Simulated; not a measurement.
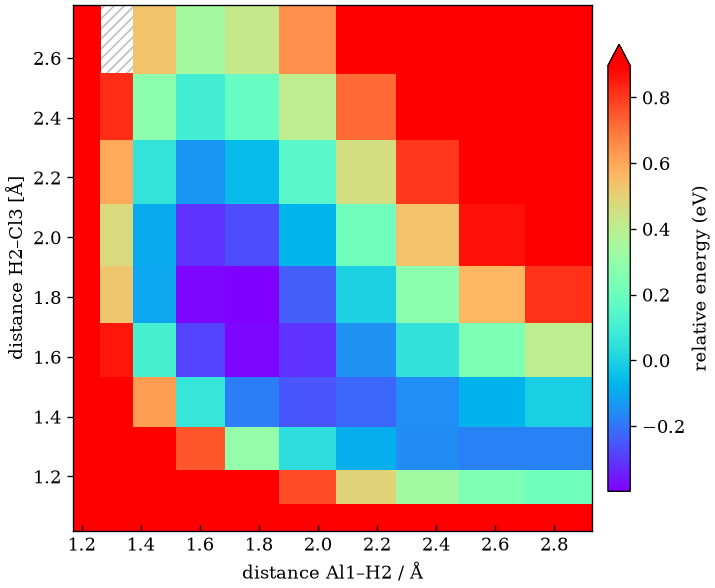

Energy landscape of the system Al + HCl, spin multiplicity 2. Coordinates scanned: (1) distance Al1–H2; (2) distance H2–Cl3. Nothing is relaxed (the angle Al1–H2–Cl3 is fixed at 100 degrees). The grid has 10 × 10 points. At 1 point there is no value. Points are written as (first, second). Energies are in eV, from Al far from the relaxed HCl (each part in its own basis). Method: UKS B3LYP-D4/aug-cc-pVTZ.

In the figure: one coloured cell a grid point, one colour for all values above the top of the scale, hatched blanks where no value was computed. 

### Summarise what can be read from the map.

The lowest grid point is at (1.774 Å, 1.809 Å), −0.40 eV from Al far from the relaxed HCl (each part in its own basis). Some other grid points that lie below all their computed neighbours, which need not make them true minima: (2.589 Å, 1.290 Å) (0.22 eV higher). The highest grid point, (1.216 Å, 1.064 Å), lies 8.42 eV above the lowest.

The values on the grid:

| distance H2–Cl3 ↓, distance Al1–H2 → | 1.216 | 1.308 | 1.442 | 1.600 | 1.774 | 1.961 | 2.160 | 2.370 | 2.589 | 2.816 |
| --- | --- | --- | --- | --- | --- | --- | --- | --- | --- | --- |
| 2.664 | 1.83 | – | 0.53 | 0.34 | 0.42 | 0.65 | 0.95 | 1.30 | 1.65 | 1.98 |
| 2.437 | 1.55 | 0.82 | 0.28 | 0.10 | 0.19 | 0.41 | 0.72 | 1.06 | 1.41 | 1.75 |
| 2.218 | 1.32 | 0.60 | 0.05 | −0.14 | −0.06 | 0.16 | 0.46 | 0.80 | 1.15 | 1.48 |
| 2.008 | 1.22 | 0.47 | −0.10 | −0.32 | −0.27 | −0.07 | 0.21 | 0.54 | 0.87 | 1.18 |
| 1.809 | 1.33 | 0.53 | −0.10 | −0.39 | −0.40 | −0.24 | 0.00 | 0.28 | 0.56 | 0.81 |
| 1.622 | 1.74 | 0.86 | 0.11 | −0.28 | −0.39 | −0.31 | −0.15 | 0.05 | 0.24 | 0.41 |
| 1.448 | 2.58 | 1.55 | 0.62 | 0.06 | −0.18 | −0.26 | −0.22 | −0.16 | −0.08 | 0.00 |
| 1.290 | 3.96 | 2.71 | 1.54 | 0.75 | 0.30 | 0.04 | −0.09 | −0.16 | −0.18 | −0.18 |
| 1.156 | 5.93 | 4.42 | 2.94 | 1.89 | 1.21 | 0.77 | 0.50 | 0.33 | 0.25 | 0.21 |
| 1.064 | 8.03 | 6.27 | 4.52 | 3.24 | 2.38 | 1.81 | 1.46 | 1.24 | 1.12 | 1.07 |

Time for the 99 points that were run: 14 min on 1 thread of Arm Neoverse V2 (shared host).
